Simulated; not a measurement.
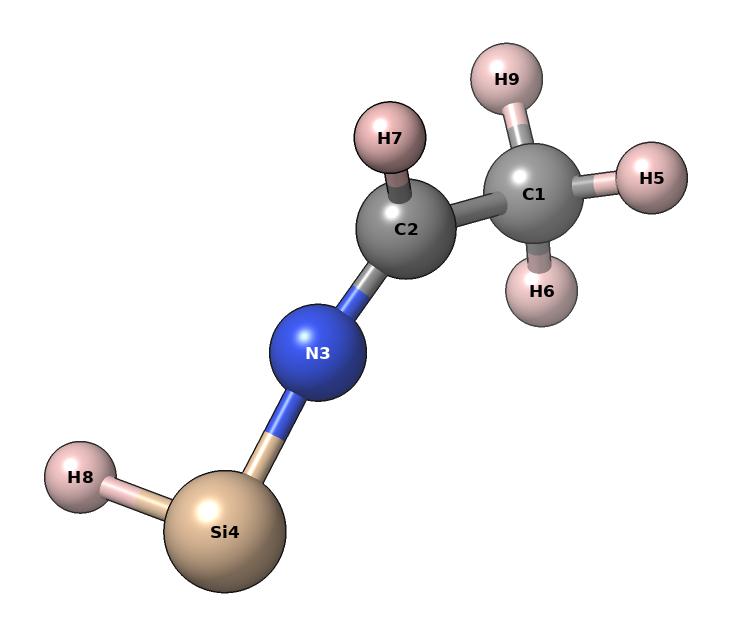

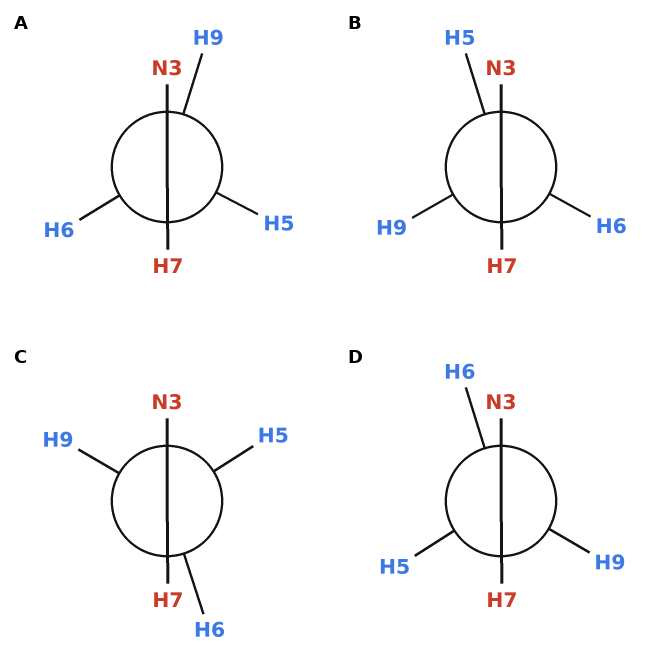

Distant atoms are faded towards the background colour. Bonds that would overlap in a projection are set slightly apart. The geometry was computed by an optimisation with PBE0-D4/def2-TZVP. No frequency run is at hand to confirm it as a minimum.

**Which Newman projection shows the view along C2–C1, with C2 in front?**

D. The torsion angle N3–C2–C1–H5 is −122°, anticlinal.

Timing: the PBE0-D4/def2-TZVP run behind this (9 atoms in its input) took 30 s on 2 threads of Arm Neoverse V1. The host was shared, so the time is rough. The program was a development build.
